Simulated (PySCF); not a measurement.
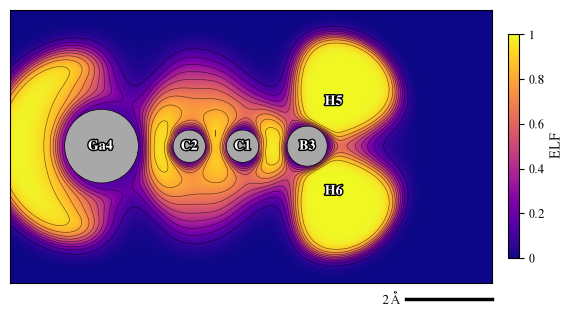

*C$_{2}$H$_{2}$BGa (SMILES BC#[C][Ga]). Electron localisation function on the molecular plane. Grey discs cover the atomic cores.*

Geometry: B3LYP-D3(BJ)/def2-SVP.

All numbers below come from PySCF 2.14.0, Gaussian-basis quantum chemistry of an isolated molecule with PySCF, energy and nuclear gradient, functional PBE0.

| atom | x (Å) | y (Å) | z (Å) |
| --- | --- | --- | --- |
| C | 0.1498 | -1.6497 | 0.3092 |
| C | -0.0917 | -2.2536 | 1.3654 |
| B | 0.4417 | -0.9172 | -0.9705 |
| Ga | -0.4791 | -3.2471 | 3.1066 |
| H | 1.2566 | -1.3516 | -1.7468 |
| H | -0.1368 | 0.1093 | -1.2292 |

Describe what can be read from this map.

Answer. The plane passes through C, B, Ga and H nuclei. C–C (1.24 Å): the ELF peaks at about 0.90 between the atoms; a short, multiple covalent bond. C–B (1.50 Å): the ELF peaks at about 0.95 between the atoms; a covalent bond. C–Ga (2.04 Å): the ELF peaks at about 0.95 in the valence shell of C, 0.7 Å from its nucleus, and is about 0.50 at the midpoint. B–H (1.21 Å): the ELF climbs to about 1 towards the hydrogen, as it does in any bond to H; a covalent bond by its length.

The PySCF run behind this (6 atoms in its input) took 22 s on 2 threads of Intel Xeon Platinum 8259CL (Skylake/Cascade Lake). The host was shared with other jobs, which can slow a run.
